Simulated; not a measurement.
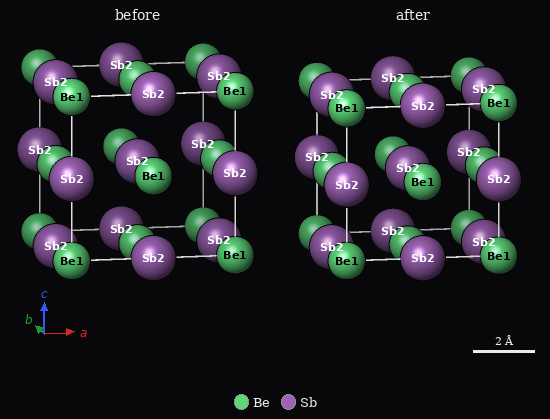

The structure of crystalline BeSb (a generated structure, set up in Fm-3m) before (left) and after (right) a relaxation, at one scale.

The picture is a spheres-only view of the conventional cell (4 times the calculation's cell), seen slightly off an axis. Lengths and directions refer to the drawn axes.

The start is a swapped structure.

The calculation used DFT, PAW plane waves, LDA.

The input:
```yaml
crystal:
  lattice:
    - [0.0, 2.76465, 2.76465]
    - [2.76465, 0.0, 2.76465]
    - [2.76465, 2.76465, 0.0]
  atoms:
    - { symbol: Be, position: [0.0, 0.0, 0.0] }
    - { symbol: Sb, position: [0.5, 0.5, 0.5] }
  symmetry: { tolerance: 0.0003 }
kpoints:
  mp_grid: { grid: [8, 8, 8], shift: [0, 0, 0] }
magnetization:
  spin_polarized: false
scf:
  occupations: { method: gaussian, width: 0.0358 }
  lower_state_search: "off"
hamiltonian:
  pseudopotentials: { kind: paw }
  xc: lda
basis:
  ecutwfc: 420
  fft_grid_basis: typed
relax:
  max_steps: 80
  cell: { p_target: 0.0 }
output:
  forces: true
  stress: true
  eigenvalues: true
  bader: true
  populations: true
  elf: true
  write_potential: true
  volumetric_format: npy
  dos:
    e_range: [-12, 8]
    de: 0.05
    projected: { site_lists: { Be: [Be], Sb: [Sb] } }
checkpoint:
  read: saved_state
```

Launched with:
```bash
dft run input.yaml --threads 2 --pin off --max-ram 2560MiB --backend cpu --events-out ev --progress --plain --runs-dir out
```

**What changed between the two?**

The energy falls by 176 meV per atom in 4 accepted moves (5 points after the start). All forces vanish by symmetry, so only the cell relaxes. Pressure: −11.37 GPa at the start and −0.03 GPa at the end. The SCF was repeated once at an unchanged geometry on a basis and grid sized afresh for the cell, which shifted the energy by 0.6 meV per atom at most. The atoms keep their places relative to the cell (all moves are under 0.005 Å). The drawn cell changes as follows: a = b = c 5.529 → 5.144 Å (−7.0 %); the volume changes by −19.5 %. Among the contacts that change: Be1–Sb2 2.765 → 2.572 Å. The space group stays Fm-3m (No. 225).

Timing: the run behind this (2 atoms in its input) took 8.6 s (wall time) on 2 threads of Arm Neoverse V2, with a peak memory of 0.3 GiB. The host was shared with other jobs. The program was a development build.
